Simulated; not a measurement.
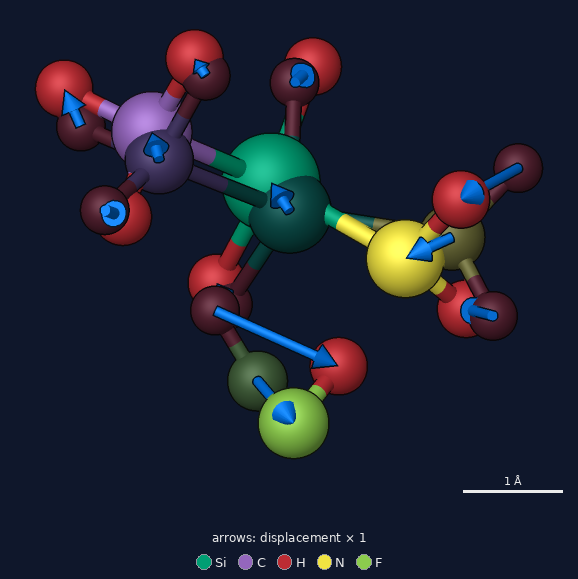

This is a relaxation of CH₈FNSi (started from a transition state, displaced along its imaginary mode). The starting structure is drawn faded, the final one solid; blue arrows show the displacements, at their true length. The two geometries are superimposed by the best rigid fit.

A ball-and-stick model, seen at a tilt.

All numbers below come from RKS PBE0-D4/def2-TZVP. Settings: force threshold 0.005 eV/Å; at most 200 steps.

> Describe the change and its energy.

The energy falls by 166.1 kJ/mol in 28 accepted moves (32 points after the start). Largest force component: 7.8 eV/Å at the start, 0.0014 eV/Å at the end. The line search rejected the trial steps at points 8, 20, 24, 27 of the run, counted from 0. The largest move after the best rigid fit is that of an H atom, 1.39 Å. Largest moves by element: H 1.39 Å, F 1.07 Å, N 0.56 Å, Si 0.40 Å, C 0.37 Å. Some distances before and after: C–H 1.643 → 3.101 Å, F–Si 2.222 → 3.483 Å, H–Si 1.951 → 2.721 Å, F–H 0.848 → 0.961 Å. Bond angles that change, for instance: Si–C–H 136.0° → 110.1°, C–Si–H 94.3° → 110.5°, C–Si–N 122.1° → 108.3°. The run took of the order of 4 core-minutes on a shared host.
